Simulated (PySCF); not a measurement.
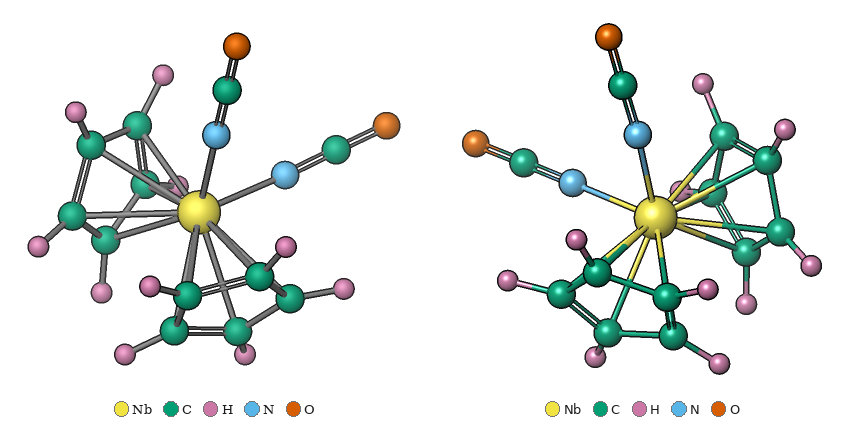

(Drawn from a calculation with PySCF.)

Both panels show the same species.

State: neutral, doublet.

Question: Count the atoms of each element.

Answer: C₁₂H₁₀N₂NbO₂, 27 atoms: 12 carbon, 10 hydrogen, 2 nitrogen, 1 niobium and 2 oxygen.

Question: Give a SMILES string for it.

Answer: O=C=[N][Nb+2]12345678([N]=C=O)(<-[cH]9[cH]->1[cH]->2[cH-]->3[cH]->49)<-[cH]1[cH]->5[cH]->6[cH-]->7[cH]->81

Question: How many bonds of each kind are drawn?

Answer: 10 C–Nb, 10 C–C, 10 C–H, 2 C–O, 2 C–N, 2 N–Nb.

Timing: the PBE0-D3(BJ)/def2-SVP geometry optimisation behind this (27 atoms in its input) needed 48 min of wall time on one thread of Arm Neoverse V2, with a peak memory of 2.3 GiB. The host was shared, so the time is rough.
